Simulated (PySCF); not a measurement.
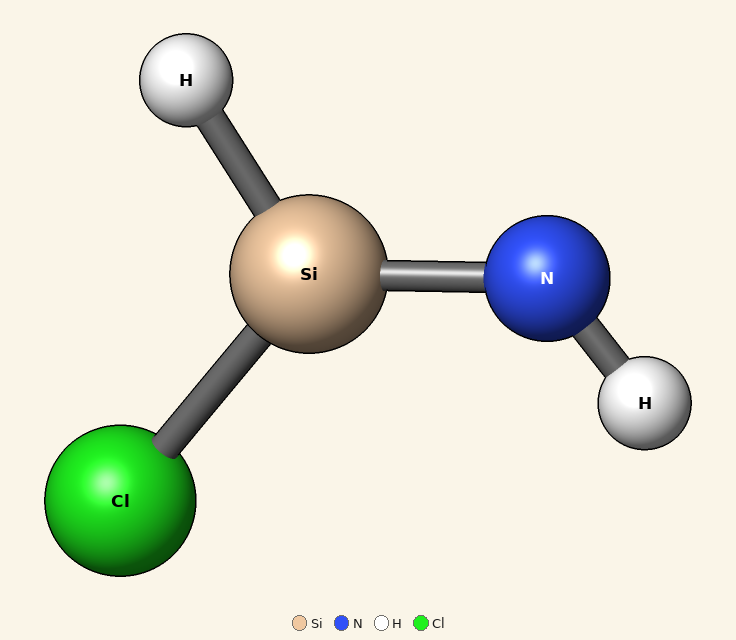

Simulated data, not a measurement (program: PySCF).

Ball-and-stick drawing of a structure. Every bond is drawn as one stick, whatever its order.

Question: What is the molecular formula?

Answer: ClH₂NSi, 5 atoms: 1 chlorine, 2 hydrogen, 1 nitrogen and 1 silicon.

Question: How many sets of symmetry-equivalent atoms are there?

Answer: 5: 1 Si, 1 N, 1 H, 1 Cl, 1 H.

Cost: the PBE0-D4/def2-TZVP relaxation behind this (5 atoms in its input) needed 15 s (wall time) on 4 threads of Arm Neoverse V2. The host was shared, so the time is rough.
